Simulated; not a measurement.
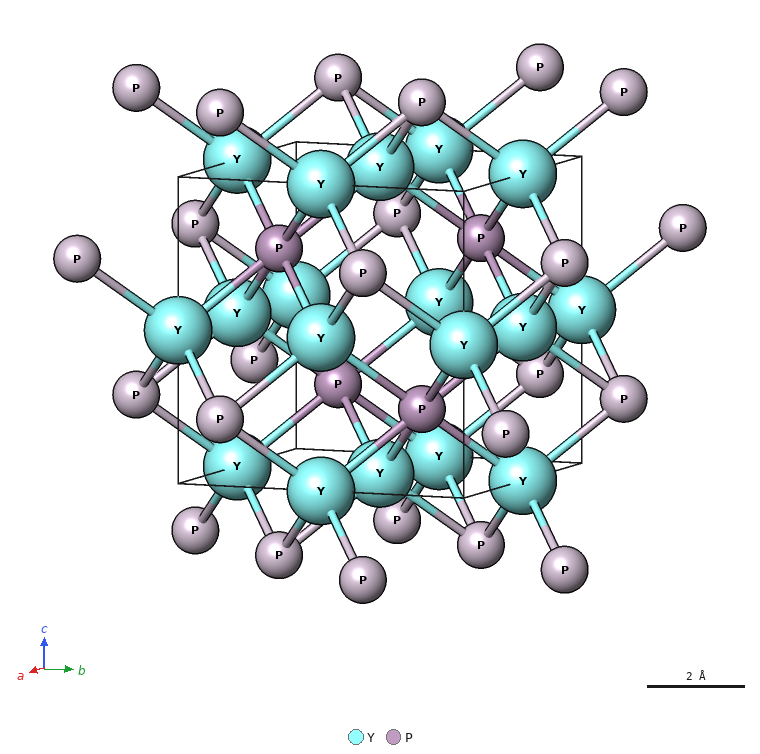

The structure (ball-and-stick view of the cell of the calculation, seen slightly off an axis; neighbours outside the cell are drawn fainter). Near neighbours in the crystal (not all of them lie inside the picture): Y has 4 P at 2.77 Å; P has 6 Y at 2.77 Å.

## Y3P2: single-point calculation

System: Y3P2 (Pn-3m, 10 atoms in the cell).
Method: DFT PBE, scalar-relativistic, plane waves, PAW, no spin polarisation.

The structure was made by swapping elements on the sites of another compound; it need not be a known phase. It belongs to a series of runs on one base structure; here: Mg3P2 type (Pn-3m, No. 224).

Input
```yaml
crystal:
  lattice:
    - [6.4066877913, 0.0, 0.0]
    - [0.0, 6.4066877913, 0.0]
    - [0.0, 0.0, 6.4066877913]
  atoms:
    - { symbol: "Y", position: [0.0, 0.5, 0.5] }
    - { symbol: "Y", position: [0.0, 0.5, 0.0] }
    - { symbol: "Y", position: [0.5, 0.0, 0.5] }
    - { symbol: "Y", position: [0.0, 0.0, 0.5] }
    - { symbol: "Y", position: [0.5, 0.0, 0.0] }
    - { symbol: "Y", position: [0.5, 0.5, 0.0] }
    - { symbol: P, position: [0.25, 0.25, 0.25] }
    - { symbol: P, position: [0.25, 0.75, 0.75] }
    - { symbol: P, position: [0.75, 0.75, 0.25] }
    - { symbol: P, position: [0.75, 0.25, 0.75] }
basis:
  ecutwfc: 420
kpoints:
  mp_grid: { grid: [4, 4, 4] }
hamiltonian:
  xc: pbe
scf:
  occupations: { method: gaussian, width: 0.1 }
  lower_state_search: "off"
output:
  forces: true
  stress: true
  eigenvalues: true
```

Launch command:
```bash
dft run input.yaml --threads 1 --pin off --max-ram 2560MiB --backend cpu --events-out ev --progress --plain --runs-dir out
```

What the program printed
```
Engine: dft, aarch64-unknown-linux-gnu
Pseudopotentials: kind: paw
Pseudopotential: Y, paw, valence charge 11, recommended cutoff 420 eV (normal), Y.paw
Pseudopotential: P, paw, valence charge 5, recommended cutoff 420 eV (normal), P.paw
Functional definition: PBE
  parameter kappa = 0.804
  parameter beta = 0.06672455060314922
  exchange = pbe_x(kappa = kappa, mu = beta*pi^2/3)
  correlation = pbe_c(beta = beta)
Crystal: 10 atoms, lattice volume = 262.967 Å³
Basis set: ecut = 420 eV, 5137 PW (Γ), exchange–correlation on 90×90×90 points (8 copies of the dense FFT grid, shifted against one another)
Bands: 53, of which v1, the nominal top of the filled ones, is band 43 counted from 1 (42 counted from 0)
Symmetry: 48 space group operations
Space group: Pn-3m (ITA 224), of the structure as read, at distance tolerance 6.4e-5 Å
k-points: 10 of 64
Non-local potential: Y, projectors of the file, l = 0: 3, l = 1: 2, l = 2: 2, l = 3: 1
Non-local potential: P, projectors of the file, l = 0: 2, l = 1: 2, l = 2: 2
PAW form: soft (Blöchl's): semilocal exchange-correlation on the pseudo side does not see the compensation charge
PAW one-centre angular grid: Y, 590 points (default); XC on 64 Gauss nodes
PAW one-centre angular grid: P, 110 points (default); XC on 64 Gauss nodes
Initial density: superposition of atomic densities (neutral atoms: chi_scale 0, normalization atom), corrected by the library's trained network
Initial wavefunctions: pseudopotential atomic-orbital guess
Functional: x = pbe(κ = 0.804, μ = 0.2195149727645171), c = pbe(β = 0.06672455060314922)
SCF iter   1: F=—  HF=-26123.074720 eV  |F-HF|=—  |Δ(HF+E_count)|=         —  Δρ=3.58e-3  dr2=7.77e-2  ethr=1.77e-3  ⟨swp⟩=8.6  Hψ=2433  notcnv=0
preconditioner: auto → Kerker (q_TF=auto, 2.265 Å⁻¹)  [metal: Δε(μ)=0.034 eV  Ē_g=5.471 eV  σ=0.100 eV  W_gap=0.19  n_scr=56 (ndim 8)  ℏωp=14.1 eV  f_vac=0.004  D(μ)=11.37/eV (n_scr^D=92)]
SCF iter   2: F=—  HF=-26123.063770 eV  |F-HF|=—  |Δ(HF+E_count)|=   1.10e-2  Δρ=2.09e-3  dr2=2.70e-2  ethr=9.03e-5  ⟨swp⟩=2.0  Hψ=711  notcnv=0  defer=2
SCF iter   3: F=—  HF=-26123.058750 eV  |F-HF|=—  |Δ(HF+E_count)|=   5.02e-3  Δρ=4.84e-4  dr2=1.65e-3  ethr=3.14e-5  ⟨swp⟩=2.0  Hψ=692  notcnv=0  defer=2
SCF iter   4: F=—  HF=-26123.058541 eV  |F-HF|=—  |Δ(HF+E_count)|=   2.09e-4  Δρ=1.85e-4  dr2=2.56e-4  ethr=1.92e-6  ⟨swp⟩=2.2  Hψ=690  notcnv=0  defer=2
SCF iter   5: F=—  HF=-26123.058539 eV  |F-HF|=—  |Δ(HF+E_count)|=   2.51e-6  Δρ=6.56e-5  dr2=2.00e-5  ethr=2.98e-7  ⟨swp⟩=2.0  Hψ=646  notcnv=0  defer=2
SCF iter   6: F=—  HF=-26123.058438 eV  |F-HF|=—  |Δ(HF+E_count)|=   1.01e-4  Δρ=1.68e-5  dr2=7.94e-7  ethr=2.33e-8  ⟨swp⟩=2.0  Hψ=696  notcnv=0  defer=2
SCF iter   7: F=-26123.058441 eV  HF=-26123.058441 eV  |F-HF|=1.73e-7  |Δ(HF+E_count)|=   2.44e-6  Δρ=4.72e-6  dr2=7.44e-8  ethr=1.16e-10  ⟨swp⟩=14.4  Hψ=2611  notcnv=0
SCF 1 converged in 7 iterations: F = -26123.058441 eV  dr2 = 7.44e-8
  greatest PAW one-centre occupation: 0.993 electrons in one spin orbital (limit 2), on the Y atom at site 5 (counted from 0), in its partial waves of l = 0
SCF converged after 7 iterations
Free energy (F): -26123.058441 eV
Harris-Foulkes:  -26123.058441 eV  (|F-HF|=1.73e-7)
Internal energy: -26123.001586 eV  (E = F + TS)
E sigma→0 (E₀):  -26123.030014 eV
Entropy (-TS):   -0.056855 eV (-5.685 meV/atom)
Fermi energy:    8.961929 eV
--- Per-component energies (eV) ---
  E_band       = -705.037156
  E_kinetic    = 2133.410376
  E_local      = -4486.796970  (includes V_loc(G=0)·N_el)
  E_nonlocal   = 436.424495
  E_hartree    = 1506.381312
  E_xc         = -1295.404614
  E_vxc        = -1450.141287  (∫ρ·V_xc dr)
  E_paw        = -19230.730832  (= ΣΔE_a)
  E_vpaw       = -350.704441  (= ΣTr[D̂ρ^β])
  E_aug_tail   = 0.000030  (compensation charges beyond the density's cutoff)
  E_ewald      = -5186.285383
  E_smearing   = -0.056855  (= −TS)
  E_closure    = -0.000000  (closes the sum)
  Σ components = -26123.058441   (vs F -26123.058441, Δ=0.00e0)
--- Forces (eV/Å), atoms counted from 1 ---
  atom   1  Y     -0.00000000     0.00000000    -0.00000000
  atom   2  Y      0.00000000    -0.00000000     0.00000000
  atom   3  Y     -0.00000000     0.00000000    -0.00000000
  atom   4  Y     -0.00000000    -0.00000000    -0.00000000
  atom   5  Y      0.00000000     0.00000000     0.00000000
  atom   6  Y      0.00000000    -0.00000000    -0.00000000
  atom   7  P      0.00000000    -0.00000000    -0.00000000
  atom   8  P      0.00000000    -0.00000000    -0.00000000
  atom   9  P      0.00000000    -0.00000000    -0.00000000
  atom  10  P      0.00000000    -0.00000000    -0.00000000
  max |Σ_I F_I| component: 1.16e-18 eV/Å
--- Stress (GPa, compression-positive) ---
        4.458629      -0.000000       0.000000
       -0.000000       4.458629       0.000000
        0.000000       0.000000       4.458629
  P = ⅓ Tr σ = 4.4586 GPa (44.586 kbar)
--- Band table (eV; the first three rows and the last of 10) ---
  k-point 0: bands = ["-33.6373", "-33.5911", "-33.5911", "-33.5054", "-33.5054", "-33.4652", "-14.1401", "-14.1401", "-14.1401", "-14.0924", "-14.0924", "-14.0924", "-13.6190", "-13.6190", "-13.6190", "-13.5927", "-13.5927", "-13.5927", "-13.2423", "-13.2423", "-13.2423", "-13.2370", "-13.2370", "-13.2370", "-1.5545", "-0.7605", "-0.7605", "-0.7605", "4.5899", "4.5899", "5.4216", "5.5298", "5.5298", "5.5298", "6.7890", "6.7890", "6.7890", "7.4498", "7.4498", "7.4498", "8.1192", "8.1192", "8.1558", "8.1558", "8.1558", "8.9054", "8.9179", "9.7924", "11.3495", "11.3495", "11.7404", "11.7404", "11.7404"]
  k-point 1: bands = ["-33.6289", "-33.5961", "-33.5787", "-33.5181", "-33.5014", "-33.4730", "-14.1340", "-14.1340", "-14.0930", "-14.0930", "-14.0242", "-13.9753", "-13.6303", "-13.6210", "-13.6210", "-13.5949", "-13.5949", "-13.5884", "-13.3749", "-13.3633", "-13.2433", "-13.2433", "-13.2385", "-13.2385", "-1.4302", "-0.8682", "-0.7555", "-0.7555", "4.6334", "4.8938", "5.2583", "5.5936", "5.6899", "5.6899", "6.3986", "6.6155", "6.6155", "6.9423", "7.3055", "7.3055", "8.3994", "8.4220", "8.4220", "8.4382", "8.4397", "8.9679", "9.4085", "10.4224", "11.1656", "11.2504", "11.5927", "11.6032", "11.6032"]
  k-point 2: bands = ["-33.6107", "-33.6107", "-33.5485", "-33.5485", "-33.4891", "-33.4891", "-14.1272", "-14.1272", "-14.0943", "-14.0943", "-13.7548", "-13.7548", "-13.6829", "-13.6829", "-13.6230", "-13.6230", "-13.5972", "-13.5972", "-13.5570", "-13.5570", "-13.2444", "-13.2444", "-13.2399", "-13.2399", "-1.1412", "-1.1412", "-0.7506", "-0.7506", "4.8433", "4.8433", "5.6234", "5.6234", "5.9901", "5.9901", "6.1457", "6.1457", "6.2872", "6.2872", "7.2260", "7.2260", "8.6629", "8.6629", "8.7578", "8.7578", "8.8341", "8.8341", "10.5374", "10.5374", "11.3508", "11.3508", "11.5163", "11.5163", "11.6839"]
  k-point 9: bands = ["-33.5499", "-33.5499", "-33.5499", "-33.5497", "-33.5497", "-33.5497", "-13.7312", "-13.7312", "-13.7312", "-13.6962", "-13.6938", "-13.6938", "-13.6938", "-13.6793", "-13.6793", "-13.6793", "-13.6582", "-13.6582", "-13.6582", "-13.6309", "-13.6015", "-13.6015", "-13.5808", "-13.5808", "-0.9236", "-0.9236", "-0.9236", "-0.8565", "5.2013", "5.2013", "5.2013", "5.9958", "6.0105", "6.0105", "6.0105", "6.1297", "6.1297", "6.9315", "6.9315", "6.9315", "9.7456", "9.7456", "9.7456", "10.0952", "10.1275", "10.1275", "10.1275", "10.2533", "10.2533", "10.8974", "10.8974", "10.8974", "11.2015"]
```

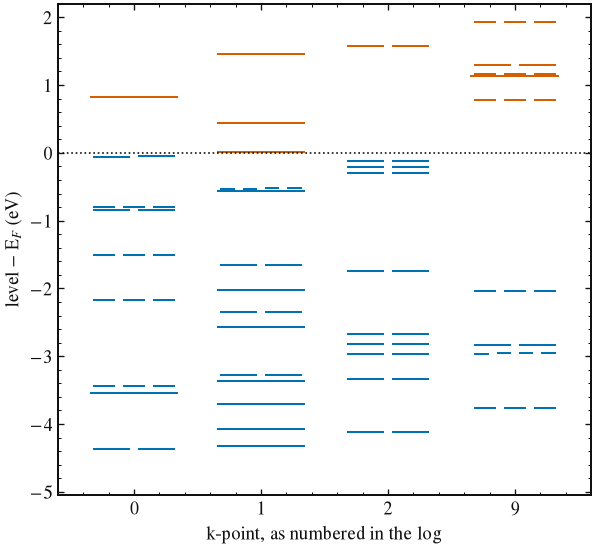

Kohn–Sham levels near the Fermi level (dotted) at the few k-points that the log prints; levels within 0.02 eV of each other stand side by side. The system is metallic on the full mesh.

Summary

```csv
quantity,value
outcome,converged
space group (tolerance 0.01 Å),Pn-3m (224)
electrons treated,86
free energy,−26123.0584 eV
Fermi energy,8.962 eV
gap on the k-point mesh,none (metallic)
pressure,4.46 GPa
largest force (length of the vector),under 0.001 eV/Å
hardware,"1 thread of Arm Neoverse V2, 24 GiB of memory available, shared host"
wall time,8.7 s
peak memory,0.49 GiB
```
